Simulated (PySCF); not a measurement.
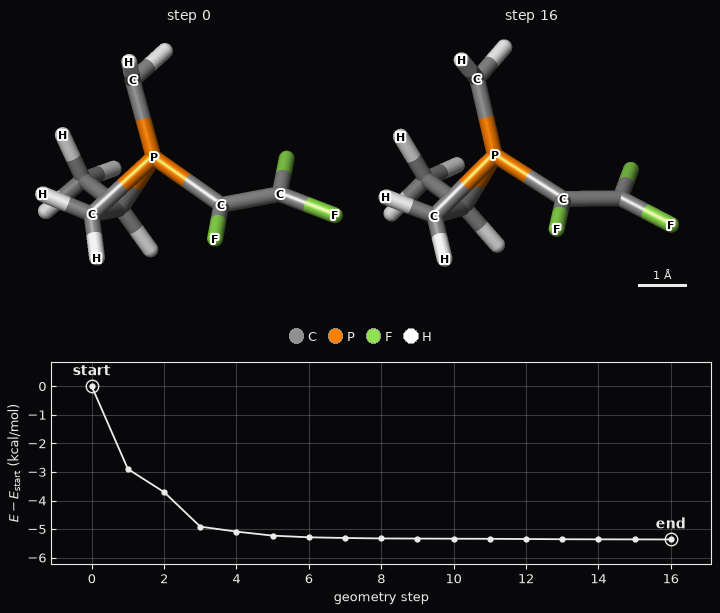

First and last geometry of a relaxation of C₆H₈F₃P, with the history of the run. The picture is a stick view, seen at a tilt.

The start comes from GFN2-xTB. Its atoms were then displaced at random by about 0.01 Å.

All numbers below come from PBE0-D3(BJ)/def2-SVP geometry optimisation, gas phase in PySCF. 

Q: What do the curves and the structures tell?

A: It converged. Over 16 geometry steps the energy falls by 5.36 kcal/mol. An F atom moves most after the best rigid fit: 0.27 Å. Largest moves by element: F 0.27 Å, H 0.21 Å, C 0.13 Å, P 0.06 Å. Near-neighbour distances that change, for instance: C–H 1.060 → 1.094 Å, C–P 1.871 → 1.838 Å, C–P 1.801 → 1.832 Å, C–F 1.335 → 1.310 Å. Bond angles that change, for instance: H–C–H 109.9° → 117.7°, C–P–C 135.5° → 130.6°, P–C–H 111.9° → 116.7°. Cost: 8.5 min on 1 thread of Arm Neoverse N1 (shared host).
